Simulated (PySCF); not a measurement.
## NMR shielding calculation, with input and output: C$_{3}$H$_{8}$SSi

System: C$_{3}$H$_{8}$SSi.
Method: GIAO PBE0/pcSseg-1 NMR shielding, non-relativistic, gas phase (PySCF 2.14.0).

The geometry comes from this level: GFN2-xTB, MD frame at 250 fs, 600 K. It belongs to a series of runs on one base structure; here: MD frame at 250 fs, 600 K. Figures and captions count atoms from 1; the log counts them from 0 in places.

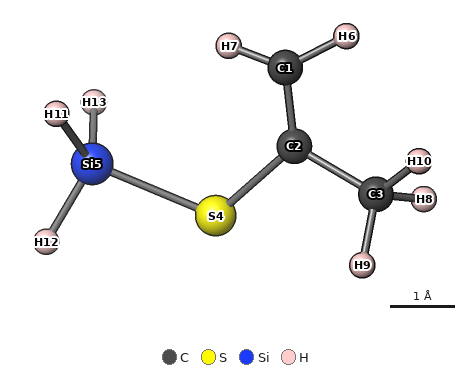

**Figure 1.** The structure (ball-and-stick view, seen at a tilt; atoms are numbered from 1 in the order of the input).

## The input
```
{"job": {"kind": "nmr", "xc": "PBE0", "basis": "pcSseg-1", "pop": false}, "charge": 0, "multiplicity": 1}
C     -1.264200     0.055300     1.609600
C     -1.261200    -0.225800     0.345400
C     -2.559200    -0.372100    -0.422800
S      0.215900    -0.487100    -0.770700
Si     1.996800     0.210400     0.102300
H     -2.229800    -0.156100     2.087400
H     -0.298600     0.012000     1.948000
H     -2.938600    -1.421100    -0.587900
H     -2.501800     0.147800    -1.497600
H     -3.431300    -0.066400     0.124400
H      2.020400     1.575400     1.007900
H      2.756200     0.360400    -1.111900
H      2.362800    -0.837500     0.982600
```

The first line tells a small driver script what to run in PySCF; the rest is the geometry in Å.

Run as:
```bash
OMP_NUM_THREADS=1 python <driver script> task.json out
```

## Output
```
coarse grid: 11472 points
cycle   1  E = -806.2366052592  dE =  3.080e-01  |g| = 3.611e-01  |ddm| = 3.211e+00
cycle   2  E = -806.2324115897  dE =  4.194e-03  |g| = 3.895e-01  |ddm| = 6.952e-01
cycle   3  E = -806.2708222666  dE = -3.841e-02  |g| = 6.347e-02  |ddm| = 3.704e-01
cycle   4  E = -806.2716564927  dE = -8.342e-04  |g| = 3.332e-02  |ddm| = 9.465e-02
cycle   5  E = -806.2719416926  dE = -2.852e-04  |g| = 5.474e-03  |ddm| = 3.625e-02
cycle   6  E = -806.2719496213  dE = -7.929e-06  |g| = 2.508e-03  |ddm| = 1.078e-02
final grid: 100272 points
cycle   7  E = -806.3037165924  dE = -8.749e-06  |g| = 9.643e-03  |ddm| = 2.426e-02
cycle   8  E = -806.3036909929  dE =  2.560e-05  |g| = 1.360e-02  |ddm| = 2.447e-02
cycle   9  E = -806.3037407891  dE = -4.980e-05  |g| = 1.193e-03  |ddm| = 1.514e-02
cycle  10  E = -806.3037411158  dE = -3.266e-07  |g| = 2.936e-04  |ddm| = 1.240e-03
cycle  11  E = -806.3037411391  dE = -2.328e-08  |g| = 6.272e-05  |ddm| = 3.924e-04
cycle  12  E = -806.3037411401  dE = -1.039e-09  |g| = 2.112e-05  |ddm| = 8.463e-05
cycle  13  E = -806.3037411402  dE = -1.091e-10  |g| = 2.411e-06  |ddm| = 1.865e-05
```

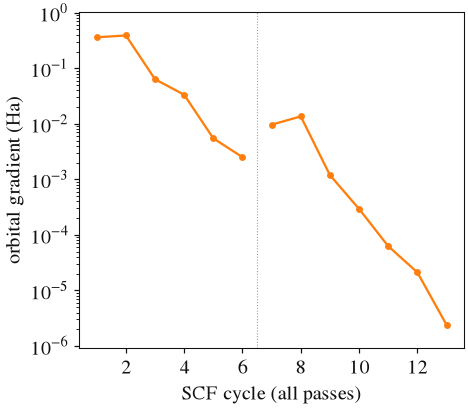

**Figure 2.** Convergence of the self-consistent field: orbital gradient against the SCF cycle. The dotted line marks the change from a coarse to the final integration grid. The first 6 cycles use a coarse grid, the final grid takes over at cycle 7, and the field converges after 13 cycles in all.

```
converged SCF energy = -806.3037411402

GIAO shielding tensors (ppm)
atom      isotropic    diamagn.    paramagn.     s11        s22        s33       span
  0 C       70.670     256.769    -186.099    -47.390    106.106    153.295    200.685
  1 C       19.754     260.103    -240.349    -96.618     43.303    112.577    209.194
  2 C      150.638     242.712     -92.074    120.476    142.035    189.404     68.929
  3 S      548.457    1060.375    -511.918    332.302    418.105    894.964    562.663
  4 Si     410.156     879.724    -469.569    353.736    414.029    462.702    108.966
  5 H       25.052      30.353      -5.301     21.683     23.655     29.817      8.135
  6 H       27.233      34.829      -7.596     23.055     24.358     34.285     11.230
  7 H       28.265      27.393       0.872     25.000     26.347     33.449      8.450
  8 H       27.420      25.970       1.450     22.766     26.842     32.652      9.886
  9 H       29.740      29.206       0.534     26.087     28.125     35.009      8.921
 10 H       24.966      26.722      -1.756     22.213     23.301     29.383      7.171
 11 H       27.110      29.173      -2.064     23.009     25.228     33.093     10.084
 12 H       27.009      29.921      -2.913     22.164     25.423     33.438     11.274
```

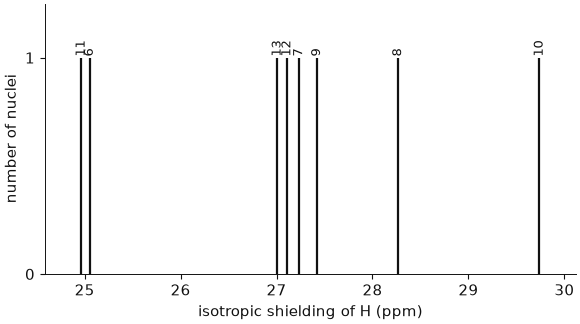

**Figure 3.** Isotropic shieldings of the hydrogen nuclei in this fixed geometry, labelled by atom number; shielding grows to the right, so chemical shift grows to the left. The least shielded is H11 (25.0 ppm), the most shielded H10 (29.7 ppm).

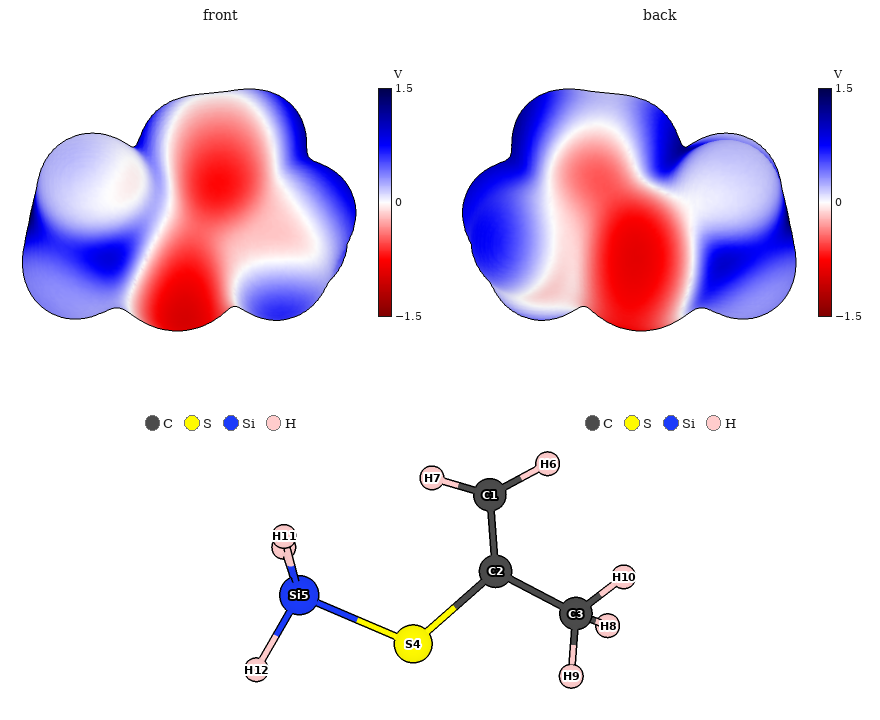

**Figure 4.** The electrostatic potential painted on the density surface at 0.002 e/bohr³, seen face on and from behind; red is negative and blue positive. The bare structure is drawn below in the same view.

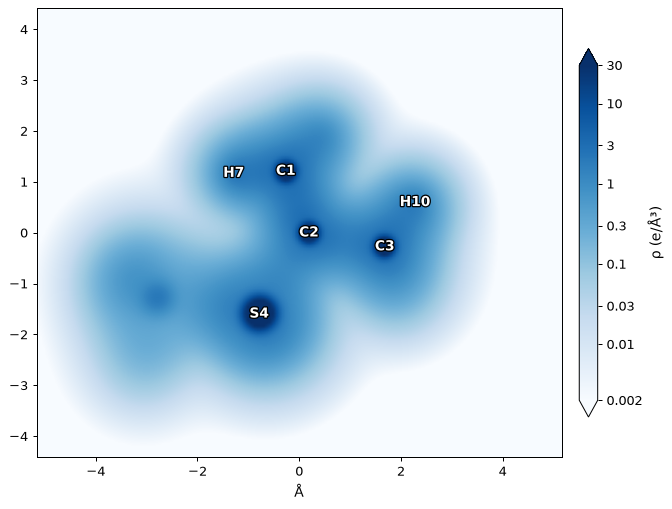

**Figure 5.** Total electron density on the plane of atoms C1, C2 and S4. Atoms in the plane: C, S and H. C–C (1.30 Å): ρ at the midpoint is about 2.5 e/Å³. C–S (1.87 Å): ρ at the midpoint is about 1.1 e/Å³.

## Summary

| quantity | value |
| --- | --- |
| outcome | converged |
| total energy | −806.303741 hartree |
| HOMO | −6.77 eV |
| LUMO | −0.42 eV |
| dipole moment | 0.81 D |
| isotropic shielding, C | 19.8 to 150.6 ppm |
| isotropic shielding, S | 548.5 ppm |
| isotropic shielding, Si | 410.2 ppm |
| isotropic shielding, H | 25.0 to 29.7 ppm |
| hardware | 1 CPU thread, shared host |
| wall time | 48 s |
| peak memory | 0.7 GiB |
